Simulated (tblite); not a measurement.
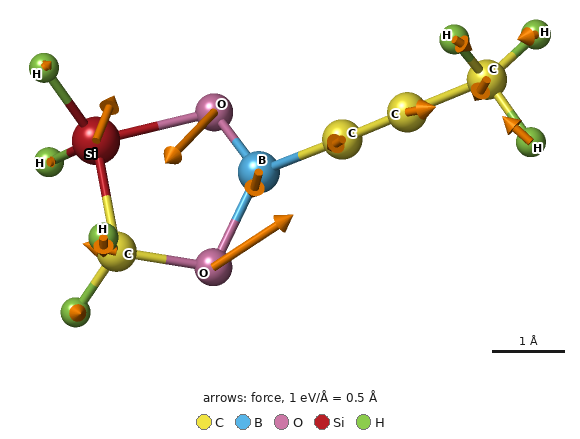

Starting geometry of C$_{4}$H$_{7}$BO$_{2}$Si with the computed forces as orange arrows. Style: ball-and-stick. Shown at a tilt.

Level of theory: tblite, GFN2-xTB geometry optimisation, gas phase. 

Is this structure relaxed? If not, where do the atoms go?

It isn't relaxed: the largest force vector, on an O atom, is 3.11 eV/Å. The final displacements have little in common with the starting forces (cosine between the two patterns 0.21). After 78 geometry steps the energy has fallen by 122.5 kJ/mol. The largest move after the best rigid fit is that of an H atom, 0.94 Å. Largest moves by element: H 0.94 Å, O 0.91 Å, B 0.68 Å, C 0.35 Å, Si 0.12 Å. Near-neighbour distances that change, for instance: B–O 1.472 → 1.348 Å, O–Si 1.720 → 1.628 Å, B–O 1.447 → 1.389 Å, C–Si 1.882 → 1.929 Å. Among the angles between lasting bonds that change: B–O–Si 99.6° → 113.7°, B–O–C 106.7° → 114.7°, H–C–H 113.8° → 107.7°. Among other motions, torsion angles change about B–O by about 55°, B–O by about 40°, C–O by about 35°. The run took 0.86 s on 1 thread of Arm Neoverse N1 (shared host).
